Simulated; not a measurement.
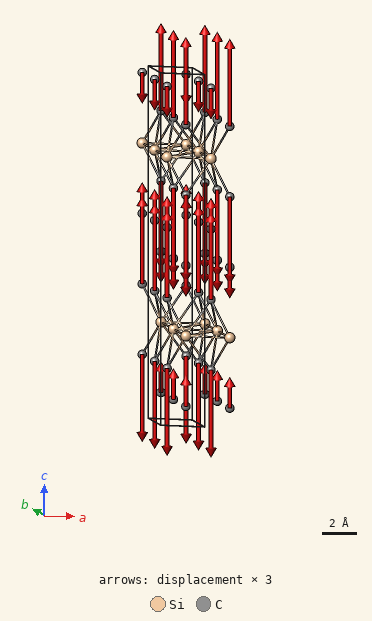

A relaxation of solid SiC4 (a generated structure, set up in P6_3/mmc) (coarse preliminary run). The starting structure is drawn; red arrows show the displacements (the part carried along by the change of the cell is left out), 3 times their true length.

Style: ball-and-stick. Shown: the cell of the calculation, repeated 2 × 3 × 1 with one cell outlined, slightly off an axis.

Method: DFT PBE, scalar-relativistic, plane waves, PAW. (plane-wave cutoff 420 eV; k-point mesh 6 × 6 × 1; occupations gaussian; smearing width 0.1 eV; no spin polarisation; cell and atoms relaxed; force threshold 0.04 eV/Å; at most 70 steps)

What happened in the run?

The energy falls by 4160 meV per atom in 21 accepted moves (23 points after the start). Largest force component: 0.065 eV/Å at the start, 0.0023 eV/Å at the end. The pressure goes from −24.64 to 0.16 GPa. At 2 points the geometry stayed and the basis and grid were re-selected for the new cell (energy shift of 1.6 meV per atom at most each time). The largest moves relative to the cell, 1.76 Å, are those of C atoms. Si stays in place. The volume changes by −4.8 %, with a = b 2.689 → 2.471 Å (−8.1 %), c 21.220 → 23.928 Å (+12.8 %). Near-neighbour distances that change, for instance: C–Si 2.629 → 4.394 Å, C–C 2.629 → 1.426 Å, Si–Si 2.689 → 2.471 Å. New near contacts form: C–C (2.63 → 1.43 Å). The space group stays P6_3/mmc (No. 194).

Limits of the set-up: the k-point mesh may be coarse for a cell with partly filled bands.

The PBE cell relaxation behind this (10 atoms in its input) took 72 s of wall time on one thread of Intel Xeon at 2.7 GHz, with a peak memory of 0.39 GiB. The command was `dft run input.yaml --threads 1 --pin off --max-ram 2560MiB --backend cpu --events-out ev --progress --plain --runs-dir out`. The host was shared, so the time is rough. The program was a development build.
